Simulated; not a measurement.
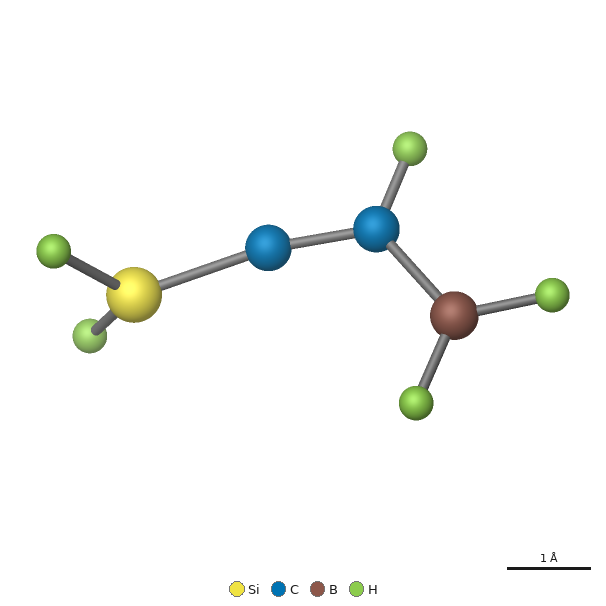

The picture shows a molecular structure as a ball-and-stick model.

The geometry was computed by an optimisation with PBE-D4/def2-SVP. No frequency run is at hand to confirm it as a minimum.

Identify the structure.

It has 9 atoms: 2 carbon, 5 hydrogen, 1 boron and 1 silicon (C₂H₅BSi). Coordination, clear cases only: 1 C trigonal planar; 1 B trigonal planar.

Run time: the calculation behind this (9 atoms in its input) took 57 s of wall time on 2 threads of Arm Neoverse V1. The host was shared with other jobs. The program was a development build.
